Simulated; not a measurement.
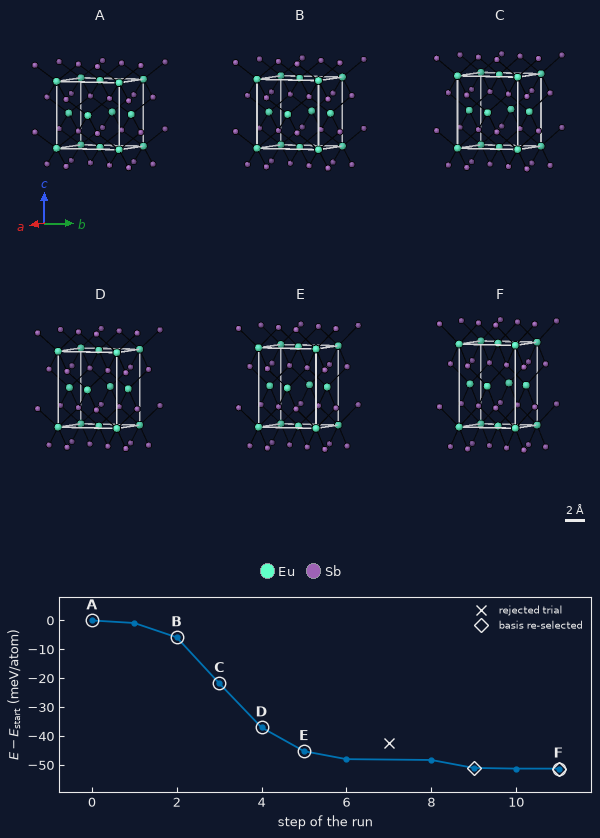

Frames of a relaxation of a crystal of EuSb (built on the zincblende type), marked on the history of the run. Style: ball-and-stick. Shown: the conventional cell (2 times the calculation's cell), from a free direction. Lengths and directions refer to the drawn axes.

Case: volume 47.586 Å^3/atom.

Level of theory: DFT r2SCAN, scalar-relativistic, plane waves, PAW. Set-up: plane-wave cutoff 500 eV; k-point mesh 8 × 8 × 4; occupations gaussian; smearing width 0.05 eV; collinear spin; cell relaxed at fixed volume; force threshold 0.01 eV/Å; at most 40 steps.

> What happens along the run?

After 8 accepted moves (11 points after the start) the energy has fallen by 51.2 meV per atom. All forces vanish by symmetry, so only the cell relaxes. The pressure goes from 0.01 to −1.39 GPa. The line search rejected the trial step at point 7 of the run, counted from 0. At 2 points the geometry stayed and the basis and grid were re-selected for the new cell (energy shift of 2.7 meV per atom at most each time). The atoms keep their places relative to the cell (all moves are under 0.005 Å). The drawn cell changes at constant volume: a = b 7.248 → 6.514 Å (−10.1 %), c 7.248 → 8.972 Å (+23.8 %). Some distances before and after: Eu–Sb 3.138 → 3.215 Å. Among the angles between lasting bonds that change: Sb–Eu–Sb 109.5° → 91.5°, Eu–Sb–Eu 109.5° → 91.5°, Eu–Sb–Eu 109.5° → 119.1°. The space group (tolerance 0.01 Å) goes from F-43m (No. 216) to I-4m2 (No. 119). Cost: 6.4 min on 2 threads of Intel(R) Xeon(R) 6975P-C (Granite Rapids), with other jobs on the host, peak memory 1.2 GiB. Energy changes below include the shifts from bases selected anew. From step 0 to 2: energy −5.8 meV per atom. From step 2 to 3: energy −15.8 meV per atom. From step 3 to 4: energy −15.3 meV per atom. From step 4 to 5: energy −8.2 meV per atom. From step 5 to 11: energy −6.0 meV per atom.

Limits of the set-up: 4f states are treated without a Hubbard U.
